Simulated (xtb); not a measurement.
# Run report: CH6Al2, energy and gradient calculation

CH6Al2, SMILES [AlH2][CH2][AlH2], computed with GFN1-xTB (xtb 6.7.1).

The geometry was optimised with GFN1-xTB.

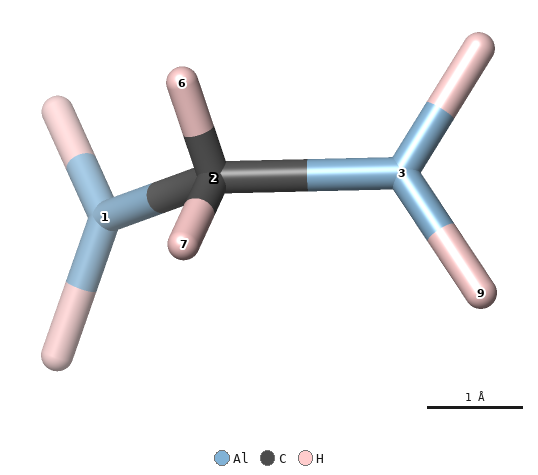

*The structure as given in the input (stick view, seen at a tilt; atoms are numbered from 1 in the order of the input). Sticks mark near contacts.*

### The input (geom.xyz)
```
9
start
Al    -0.812653     0.997935    -1.269051
C      0.530446     0.054065    -0.170300
Al     0.267610    -1.053458     1.444129
H     -1.499479     0.319262    -2.498893
H     -1.207181     2.485751    -0.994547
H      1.084450    -0.594781    -0.882047
H      1.263340     0.834000     0.128134
H      0.066569    -2.601748     1.360340
H      0.306898    -0.441016     2.882255
```

### File .CHRG
```
0
```

### File .UHF
```
0
```

Machine: 1 thread of Intel Xeon @ 2.50GHz (Skylake/Cascade Lake), 189 GiB of memory available, shared host.

Launched with:
```bash
xtb geom.xyz --gfn 1 --acc 10 --grad -P 1 | tee xtb.out
```

### Output
```
* xtb version 6.7.1
   ID    Z sym.   atoms
    1   13 Al     1, 3
    2    6 C      2
    3    1 H      4-9

           -------------------------------------------------
          |                Calculation Setup                |
           -------------------------------------------------

          program call               : xtb geom.xyz --gfn 1 --acc 10 --grad -P 1
          coordinate file            : geom.xyz
          omp threads                :                     1

           -------------------------------------------------
          |                 G F N 1 - x T B                 |
           -------------------------------------------------

      * Hamiltonian:
        H0-scaling (s, p, d)           1.850000    2.250000    2.000000
        zeta-weighting                 0.000000
      * Dispersion:
        s8                             2.400000
        a1                             0.630000
        a2                             5.000000
        s9                             0.000000
      * Repulsion:
        kExp                           1.500000
        rExp                           1.000000
      * Coulomb:
        alpha                          2.000000
        third order                    atomic
        anisotropic                    false
      * Halogen bond correction:
        rad-scale                      1.300000
        damping                        0.440000

          ...................................................
          :                      SETUP                      :
          :.................................................:
          :  # basis functions                  36          :
          :  # atomic orbitals                  34          :
          :  # shells                           20          :
          :  # electrons                        16          :
          :  # halogen bonds                     0          :
          :  max. iterations                   250          :
          :  Hamiltonian                  GFN1-xTB          :
          :  restarted?                      false          :
          :  GBSA solvation                  false          :
          :  PC potential                    false          :
          :  electronic temp.          300.0000000     K    :
          :  accuracy                   10.0000000          :
          :  -> integral cutoff          0.2000000E+02      :
          :  -> integral neglect         0.1000000E-06      :
          :  -> SCF convergence          0.1000000E-04 Eh   :
          :  -> wf. convergence          0.2000000E-03 e    :
          :  Broyden damping             0.4000000          :
          :  net charge                          0          :
          :  unpaired electrons                  0          :
          ...................................................

 iter      E             dE          RMSdq      gap      omega  full diag
   1     -7.8891842 -0.788918E+01  0.612E+00    4.85       0.0  T
   2     -7.9121335 -0.229494E-01  0.378E+00    5.12       1.0  T
   3     -7.9122364 -0.102848E-03  0.652E-01    4.91       1.0  T
   4     -7.9143239 -0.208755E-02  0.258E-01    5.03       1.0  T
   5     -7.9143938 -0.698487E-04  0.171E-02    5.03       1.9  T
   6     -7.9143953 -0.152146E-05  0.112E-03    5.02      29.6  T
   7     -7.9143953 -0.584721E-09  0.658E-04    5.02      50.6  T

   *** convergence criteria satisfied after 7 iterations ***

         #    Occupation            Energy/Eh            Energy/eV
      -------------------------------------------------------------
         1        2.0000           -0.5986155             -16.2892
         2        2.0000           -0.5283630             -14.3775
         3        2.0000           -0.5190729             -14.1247
         4        2.0000           -0.5055489             -13.7567
         5        2.0000           -0.4460537             -12.1377
         6        2.0000           -0.4385181             -11.9327
         7        2.0000           -0.4351396             -11.8408
         8        2.0000           -0.4106678             -11.1748 (HOMO)
         9                         -0.2260253              -6.1505 (LUMO)
        10                         -0.1701651              -4.6304
        11                         -0.1535061              -4.1771
        12                         -0.1394644              -3.7950
        13                         -0.1287995              -3.5048
       ...                                ...                  ...
        34                          1.1341426              30.8616
      -------------------------------------------------------------
                  HL-Gap            0.1846425 Eh            5.0244 eV
             Fermi-level           -0.3183465 Eh           -8.6627 eV

 SCC (total)                   0 d,  0 h,  0 min,  0.011 sec
 SCC setup                      ...        0 min,  0.000 sec (  1.425%)
 Dispersion                     ...        0 min,  0.000 sec (  0.567%)
 classical contributions        ...        0 min,  0.000 sec (  0.242%)
 integral evaluation            ...        0 min,  0.003 sec ( 25.354%)
 iterations                     ...        0 min,  0.003 sec ( 25.158%)
 molecular gradient             ...        0 min,  0.005 sec ( 44.486%)
 printout                       ...        0 min,  0.000 sec (  2.507%)

         :::::::::::::::::::::::::::::::::::::::::::::::::::::
         ::                     SUMMARY                     ::
         :::::::::::::::::::::::::::::::::::::::::::::::::::::
         :: total energy              -7.856726459050 Eh    ::
         :: gradient norm              0.000026405504 Eh/a0 ::
         :: HOMO-LUMO gap              5.024378065800 eV    ::
         ::.................................................::
         :: SCC energy                -7.914395306762 Eh    ::
         :: -> electrostatic           0.012379097087 Eh    ::
         :: repulsion energy           0.059868349677 Eh    ::
         :: dispersion energy         -0.002199501966 Eh    ::
         :: halogen bond corr.         0.000000000000 Eh    ::
         :: add. restraining           0.000000000000 Eh    ::
         :: total charge              -0.000000000000 e     ::
         :::::::::::::::::::::::::::::::::::::::::::::::::::::

           -------------------------------------------------
          |                Property Printout                |
           -------------------------------------------------

    * Orbital Energies and Occupations

         #    Occupation            Energy/Eh            Energy/eV
      -------------------------------------------------------------
         1        2.0000           -0.5986155             -16.2892
         2        2.0000           -0.5283630             -14.3775
         3        2.0000           -0.5190729             -14.1247
         4        2.0000           -0.5055489             -13.7567
         5        2.0000           -0.4460537             -12.1377
         6        2.0000           -0.4385181             -11.9327
         7        2.0000           -0.4351396             -11.8408
         8        2.0000           -0.4106678             -11.1748 (HOMO)
         9                         -0.2260253              -6.1505 (LUMO)
        10                         -0.1701651              -4.6304
        11                         -0.1535061              -4.1771
        12                         -0.1394644              -3.7950
        13                         -0.1287995              -3.5048
        14                         -0.1166026              -3.1729
        15                         -0.1022635              -2.7827
        16                         -0.0734388              -1.9984
        17                         -0.0528718              -1.4387
        18                         -0.0520048              -1.4151
        19                         -0.0425394              -1.1576
       ...                                ...                  ...
        34                          1.1341426              30.8616
      -------------------------------------------------------------
                  HL-Gap            0.1846425 Eh            5.0244 eV
             Fermi-level           -0.3183465 Eh           -8.6627 eV

  Mulliken/CM5 charges         n(s)   n(p)   n(d)
     1Al    0.37614  0.17697   1.308  1.127  0.188
     2C    -0.30442 -0.33838   1.074  3.231  0.000
     3Al    0.37614  0.17698   1.308  1.127  0.188
     4H    -0.14048 -0.06259   1.140  0.000  0.000
     5H    -0.14043 -0.06253   1.140  0.000  0.000
     6H     0.05698  0.11734   0.943  0.000  0.000
     7H     0.05698  0.11733   0.943  0.000  0.000
     8H    -0.14044 -0.06254   1.140  0.000  0.000
     9H    -0.14046 -0.06258   1.140  0.000  0.000

Wiberg/Mayer (AO) data.
largest (>0.10) Wiberg bond orders for each atom

 ---------------------------------------------------------------------------
     #   Z sym  total        # sym  WBO       # sym  WBO       # sym  WBO
 ---------------------------------------------------------------------------
     1  13 Al   2.861 --     2 C    0.925     5 H    0.840     4 H    0.840
                             3 Al   0.119
     2   6 C    3.892 --     1 Al   0.925     3 Al   0.925     7 H    0.882
                             6 H    0.882
     3  13 Al   2.861 --     2 C    0.925     8 H    0.840     9 H    0.840
                             1 Al   0.119
     4   1 H    0.979 --     1 Al   0.840
     5   1 H    0.979 --     1 Al   0.840
     6   1 H    0.996 --     2 C    0.882
     7   1 H    0.996 --     2 C    0.882
     8   1 H    0.979 --     3 Al   0.840
     9   1 H    0.979 --     3 Al   0.840
 ---------------------------------------------------------------------------

Topologies differ in total number of bonds
Writing topology from bond orders to xtbtopo.mol

 dipole moment from electron density (au)
     X       Y       Z
   0.5444   0.0554  -0.1746  total (Debye):    1.460

           -------------------------------------------------
          | TOTAL ENERGY               -7.856726459050 Eh   |
          | GRADIENT NORM               0.000026405504 Eh/α |
          | HOMO-LUMO GAP               5.024378065800 eV   |
           -------------------------------------------------

------------------------------------------------------------------------
------------------------------------------------------------------------
 total:
 *  cpu-time:     0 d,  0 h,  0 min,  0.020 sec
 * ratio c/w:     0.934 speedup
 SCF:
 *  cpu-time:     0 d,  0 h,  0 min,  0.011 sec
 * ratio c/w:     0.981 speedup
```

### Standard error
```
normal termination of xtb
```

### Key numbers

- outcome: converged
- electrons treated: 16
- total energy: −7.856726 hartree
- dispersion energy: −0.002200 hartree
- basis functions: 36
- largest force: 0.001 eV/Å
- HOMO: −11.17 eV
- LUMO: −6.15 eV
- dipole moment: 1.46 D
- peak memory: 0.072 GiB

### Remarks

Settings chosen away from the usual ones: method = gfn1-xtb; task = gradient; x = {"accuracy": 10}; geo = {"prev": "A"}. These settings are looser than, or depart from, a standard set-up, so the numbers are not reference values for this system.
